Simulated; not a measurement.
# AlH₂O (doublet): what the fields show

Input file:

```
crystal:
  periodic: [false, false, false]
  atoms:
    - {symbol: Al, position_ang: [0.636761, 0.006708, 2.304799]}
    - {symbol: O, position_ang: [-0.195755, -1.506538, 2.331050]}
    - {symbol: H, position_ang: [1.394689, 0.398276, 3.632857]}
    - {symbol: H, position_ang: [0.542169, 0.820851, 0.955822]}
basis:
  gaussian:
    orbitals: def2-TZVPD
magnetization:
  spin_polarized: true
  initial_magnetization: 1
hamiltonian:
  xc: pbe0
output: {forces: true, orbitals: {seedname: orbitals}}
```

Run with:

```sh
dft run input.yaml --threads 1 --pin off --max-ram 2610MiB --events-out events.jsonl --progress --plain --runs-dir runs
```

Geometry: PBE0-D4/def2-TZVP.

Theory: isolated molecule in a Gaussian basis; Kohn-Sham density functional theory, functional PBE0.

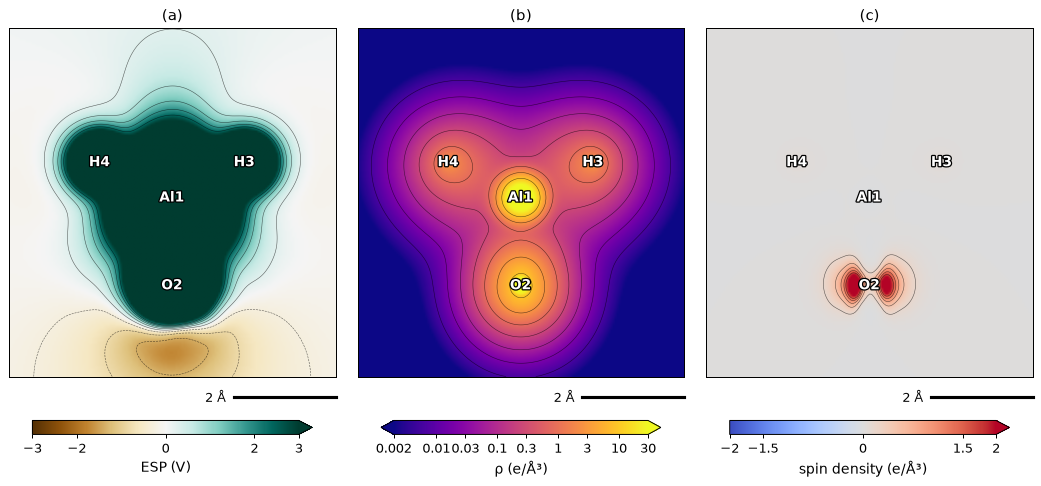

Figure 1. (a) electrostatic potential; (b) electron density; (c) spin density on the molecular plane.

### What do the fields say about this system?

The plane passes through Al, O and H nuclei. Al–O (1.73 Å): ρ is about 0.89 e/Å³ halfway. Al–H (1.58 Å): ρ at the midpoint is about 0.57 e/Å³. The unpaired spin (1 electron) lies mostly on O2 (about 0.9), in electrons by Hirshfeld's partition. In this plane, outside the dense part of the molecule, the potential is most negative (−1.7 V) near O2.

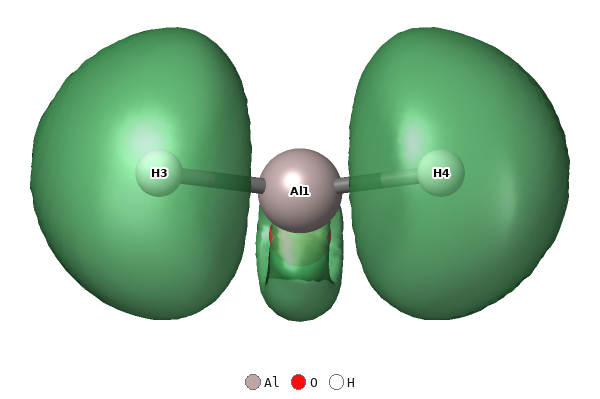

Figure 2. Isosurface of the electron localisation function at 0.85 (green), seen from one side. Core shells and regions of very low density are left out.

### What do the ELF domains correspond to?

The surface consists of two regions around hydrogen nuclei and one region wrapped around O (its valence shell). Profiles from the grid: Al–O (1.73 Å): the ELF peaks at about 0.90 in the valence shell of O, 0.6 Å from its nucleus, and is about 0.50 at the midpoint. Al–H (1.58 Å): the ELF climbs to about 1 towards the hydrogen.

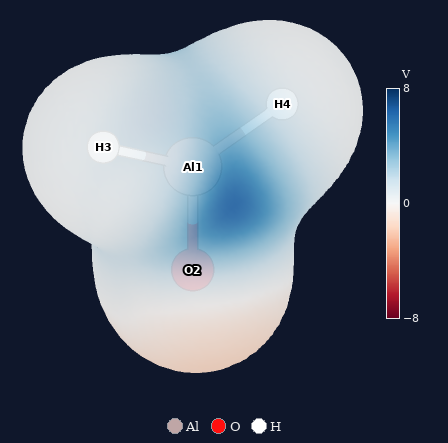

Figure 3. The molecular electrostatic potential painted on the density surface at 0.004 e/bohr³, seen at a tilt; red is negative and blue positive.

### Which sites attract a positive test charge, and which a negative one?

A positive charge is drawn to the negative regions and a negative charge to the positive ones. The most negative region (about −1.6 V) lies over O2, the most positive (about +6.1 V) over Al1. O2 is a likely acceptor of a hydrogen bond.

### What dipole moment does the calculation give?

Its dipole moment is 1.80 D.

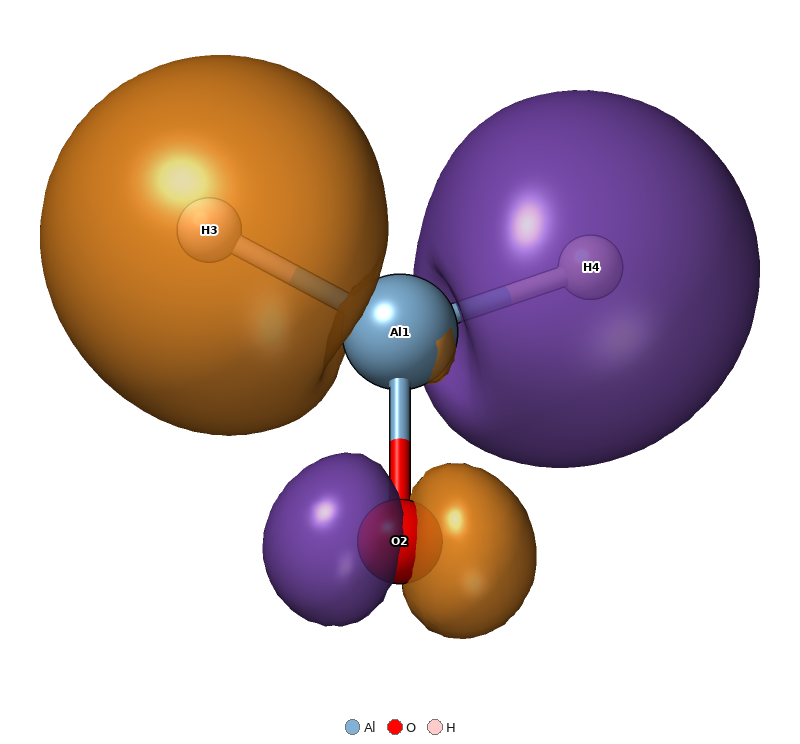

Figure 4. The HOMO (α) at ±0.08 Å⁻³ᐟ² (orange and purple are the two phases), seen at a tilt.

### Describe this orbital and give its energy.

It lies mainly on Al1 (about 35 %), H3 (about 30 %), H4 (about 30 %) and O2 (about 5 %); it is symmetric in the molecular plane (an in-plane orbital: σ, lone-pair or in-plane π type). Its energy is −9.04 eV.

Run time: the run behind this (4 atoms in its input) took 9.9 s (wall time) on one thread of Arm Neoverse N1. The host was shared with other jobs. The program was a development build.
